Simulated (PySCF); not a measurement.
# CH3BF2: electronic excitations at several levels of theory, part 2 of 2

PySCF 2.14.0. Atoms count from 0. Earlier steps stand in the parts before.

## 10. TDDFT and polarisability: PBE0/def2-TZVPD

What the job is given:

```
{"job": {"kind": "uv", "xc": "PBE0", "basis": "def2-TZVPD"}, "charge": 0, "multiplicity": 1}
C     -0.635643     0.110229     0.261759
B      0.788394    -0.109670    -0.329065
F      1.696850     0.848617    -0.375636
F      1.166008    -1.284678    -0.805279
H     -0.839323     1.162048     0.501023
H     -0.740397    -0.485042     1.184033
H     -1.403429    -0.261686    -0.434230
```

With the program's defaults for keys left out, this is: TDDFT PBE0/def2-TZVPD, vertical, gas phase, core orbitals frozen in the response.

Output:

```text
coarse grid: 6208 points
cycle   1  E = -264.3512922311  dE =  3.017e-01  |g| = 6.570e-01  |ddm| = 1.959e+00
cycle   2  E = -264.2995299200  dE =  5.176e-02  |g| = 9.171e-01  |ddm| = 7.849e-01
cycle   3  E = -264.4217109066  dE = -1.222e-01  |g| = 6.238e-02  |ddm| = 3.906e-01
cycle   4  E = -264.4224798503  dE = -7.689e-04  |g| = 2.089e-02  |ddm| = 4.613e-02
cycle   5  E = -264.4225758097  dE = -9.596e-05  |g| = 1.414e-03  |ddm| = 1.421e-02
cycle   6  E = -264.4225761774  dE = -3.677e-07  |g| = 2.310e-04  |ddm| = 1.640e-03
final grid: 61744 points
cycle   7  E = -264.4221554350  dE = -1.062e-04  |g| = 5.671e-03  |ddm| = 1.175e-01
cycle   8  E = -264.4221543308  dE =  1.104e-06  |g| = 6.113e-03  |ddm| = 6.649e-03
cycle   9  E = -264.4221612877  dE = -6.957e-06  |g| = 4.494e-04  |ddm| = 3.190e-03
cycle  10  E = -264.4221613004  dE = -1.273e-08  |g| = 3.043e-04  |ddm| = 3.679e-04
cycle  11  E = -264.4221613174  dE = -1.697e-08  |g| = 1.903e-05  |ddm| = 1.585e-04
cycle  12  E = -264.4221613174  dE = -7.788e-11  |g| = 4.688e-06  |ddm| = 1.836e-05
converged SCF energy = -264.4221613174

Static polarisability (au): isotropic 28.030, principal 24.803 28.512 30.773

Singlet excitations
state   eV       nm        f      main configurations
  1   8.7489    141.7   0.02142   H->L+1 0.95
  2   9.0548    136.9   0.07648   H->L 0.97
  3   9.7276    127.5   0.00127   H-1->L+1 0.89
  4  10.0497    123.4   0.03342   H-1->L 0.95
  5  10.2834    120.6   0.07976   H-2->L 0.96
  6  10.4185    119.0   0.00298   H->L+2 0.93
  7  10.5092    118.0   0.00890   H-3->L+1 0.88
  8  10.5721    117.3   0.14062   H-2->L+1 0.90
  9  10.8189    114.6   0.03620   H->L+3 0.75, H-3->L 0.19
 10  10.8844    113.9   0.00508   H->L+4 0.98

Triplet excitations (Tamm-Dancoff, eV): 7.8455 8.8189 9.4879 9.6038
```

It took 12 s on 1 thread of Arm Neoverse V1, shared host; peak memory 0.68 GiB.

Key values: HOMO -10.26 eV, LUMO 0.00 eV; lowest singlet 8.75 eV.

## 11. Ultraviolet spectrum: PBE0/6-31+G*

The job, as its differences from that of step 10:

```diff
@@ -1,2 +1,2 @@
-{"job": {"kind": "uv", "xc": "PBE0", "basis": "def2-TZVPD"}, "charge": 0, "multiplicity": 1}
+{"job": {"kind": "uv", "xc": "PBE0", "basis": "6-31+G*"}, "charge": 0, "multiplicity": 1}
 C     -0.635643     0.110229     0.261759
```

Method: TDDFT PBE0/6-31+G*, vertical, gas phase, core orbitals frozen in the response.

Output:

```text
coarse grid: 6208 points
cycle   1  E = -264.2587303433  dE =  3.024e-01  |g| = 5.797e-01  |ddm| = 2.214e+00
cycle   2  E = -264.2221401232  dE =  3.659e-02  |g| = 7.735e-01  |ddm| = 8.174e-01
cycle   3  E = -264.3194890198  dE = -9.735e-02  |g| = 5.816e-02  |ddm| = 4.414e-01
cycle   4  E = -264.3201902645  dE = -7.012e-04  |g| = 1.466e-02  |ddm| = 4.966e-02
cycle   5  E = -264.3202432559  dE = -5.299e-05  |g| = 1.367e-03  |ddm| = 1.361e-02
cycle   6  E = -264.3202436767  dE = -4.208e-07  |g| = 1.552e-04  |ddm| = 1.413e-03
final grid: 61744 points
cycle   7  E = -264.3140506686  dE = -2.176e-05  |g| = 4.478e-03  |ddm| = 1.874e-02
cycle   8  E = -264.3140498366  dE =  8.320e-07  |g| = 4.883e-03  |ddm| = 7.095e-03
cycle   9  E = -264.3140559112  dE = -6.075e-06  |g| = 3.475e-04  |ddm| = 3.737e-03
cycle  10  E = -264.3140559281  dE = -1.685e-08  |g| = 1.206e-04  |ddm| = 2.555e-04
cycle  11  E = -264.3140559302  dE = -2.158e-09  |g| = 1.811e-05  |ddm| = 7.674e-05
cycle  12  E = -264.3140559303  dE = -8.720e-11  |g| = 1.326e-06  |ddm| = 2.217e-05
converged SCF energy = -264.3140559303

Static polarisability (au): isotropic 24.908, principal 21.310 26.100 27.315

Singlet excitations
state   eV       nm        f      main configurations
  1   8.7988    140.9   0.02210   H->L+1 0.94
  2   9.0634    136.8   0.08311   H->L 0.97
  3   9.7854    126.7   0.00146   H-1->L+1 0.85, H-3->L+1 0.09
  4  10.0675    123.2   0.03266   H-1->L 0.95
  5  10.3135    120.2   0.07589   H-2->L 0.96
  6  10.3675    119.6   0.00299   H->L+2 0.97
  7  10.4639    118.5   0.00642   H->L+3 0.96
  8  10.4664    118.5   0.00054   H->L+4 0.95
  9  10.5960    117.0   0.00922   H-3->L+1 0.83, H-1->L+1 0.10
 10  10.6795    116.1   0.12505   H-2->L+1 0.91

Triplet excitations (Tamm-Dancoff, eV): 7.9079 8.8349 9.5462 9.7334
```

It took 4.2 s on 1 thread of Arm Neoverse V1, shared host; peak memory 0.44 GiB.

Key values: HOMO -10.28 eV, LUMO -0.02 eV; lowest singlet 8.80 eV.

## 12. Comparing the runs: electronic excitations

Excitations and ground-state properties, with basis size and wall time:

```csv
run,lowest singlet (eV),brightest (eV),f,gap (eV),α (Å³),μ (D),functions,time
wB97X-D/def2-SVPD,8.93,10.84,0.159,14.17,4.07,1.71,110,20 s
LC-wPBE/def2-SVPD,8.96,11.12,0.171,15.07,4.03,1.71,110,26 s
PBE0/6-31G*,8.88,12.77,0.148,10.77,3.19,1.46,62,3.2 s
PBE0/def2-SVP,8.84,10.75,0.195,10.69,3.22,1.62,71,3.5 s
PBE0/def2-TZVP,8.78,10.65,0.131,10.62,3.86,1.66,142,8.9 s
PBE0/aug-cc-pVDZ,8.70,10.47,0.134,10.12,4.13,1.67,119,7.1 s
PBE0/aug-cc-pVTZ,8.74,10.53,0.124,10.08,4.16,1.67,253,20 s
PBE0/def2-TZVPD,8.75,10.57,0.141,10.26,4.15,1.67,181,12 s
PBE0/6-31+G*,8.80,10.68,0.125,10.26,3.69,1.72,78,4.2 s
```

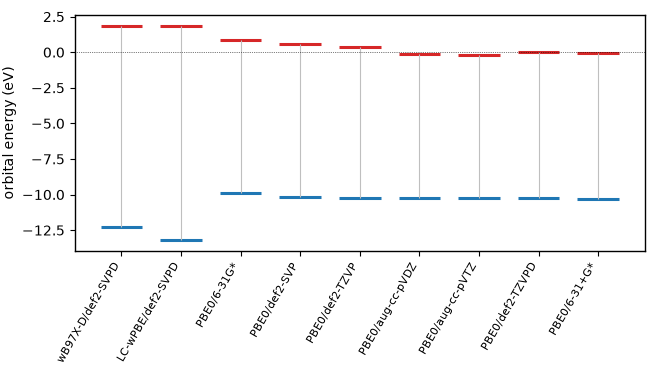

HOMO (blue) and LUMO (red) run by run.

## 13. Outcome

This closing draws on all 2 parts.

| quantity | value |
| --- | --- |
| point group | C1 |
| rotational constants (main isotopes) | 9.94, 8.31, 4.66 GHz |
| lowest singlet (wB97X-D/def2-SVPD) | 8.93 eV (139 nm), f = 0.022 |
| brightest single state of those computed | state 6, 10.84 eV, f = 0.159 |
| lowest triplet | 8.11 eV |
| vertical ionisation energy (ΔSCF) | 13.09 eV |
| range of the lowest singlet | 8.70 to 8.96 eV |

What this shows: Single values in the summary come from the first run of each kind that ended normally (wB97X-D/def2-SVPD), which need not be the best level. Over 9 steps the energy fell by 0.055 eV; of the close pairs, C0–H5 changed most, 1.076 to 1.103 Å. The first singlet state (HOMO→LUMO+1 0.96) lies at 8.93 eV and is weak; of the 10 states computed, the strongest absorption comes from state 6 at 10.84 eV (the last state computed is bright too, and its partners may lie past the list). The lowest triplet lies 0.82 eV below the lowest singlet (triplets in Tamm-Dancoff, singlets in full TDDFT). The orbital energy would give 12.30 eV for ionisation, ΔSCF gives 13.09 eV. The lowest singlet runs from 8.70 eV (PBE0/aug-cc-pVDZ) to 8.96 eV (LC-wPBE/def2-SVPD), while the orbital gap spans 10.08 to 15.07 eV. The lowest state need not be the same one in every run. The runs solved for a few states only, so the brightest column depends on that window.
